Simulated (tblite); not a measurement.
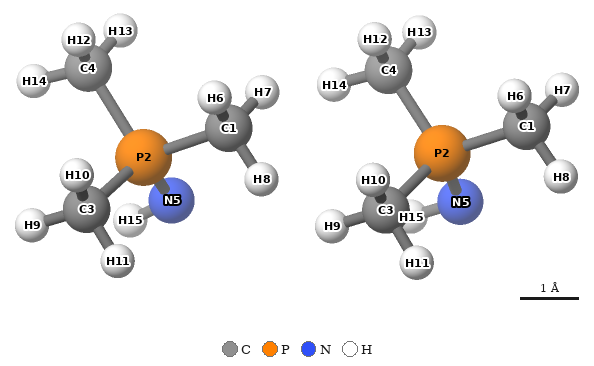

Two geometries of C3H10NP, drawn at one scale. One is the start of a relaxation, the other its converged end. Style: ball-and-stick. Shown at a tilt.

Method: GFN2-xTB geometry optimisation, gas phase in tblite 0.8.0. 

> Which geometry has the lower energy?

The left one is the relaxed one. Over 36 geometry steps the energy falls by 81.8 kJ/mol. The largest move after the best rigid fit is that of H15, 0.32 Å. By element the largest moves are H 0.32 Å, P 0.16 Å, N 0.15 Å, C 0.08 Å. Near-neighbour distances that change, for instance: P2–N5 1.711 → 1.556 Å, P2–C3 1.763 → 1.853 Å, P2–C4 1.771 → 1.853 Å, C1–P2 1.753 → 1.816 Å. Among the angles between lasting bonds that change: C4–P2–N5 109.5° → 119.5°, C3–P2–N5 110.0° → 119.4°, C1–P2–C3 110.0° → 104.0°.

The GFN2-xTB geometry optimisation behind this (15 atoms in its input) took 0.19 s of wall time on one thread of Arm Neoverse V1, with a peak memory of 0.18 GiB. The host was shared with other jobs, which can slow a run.
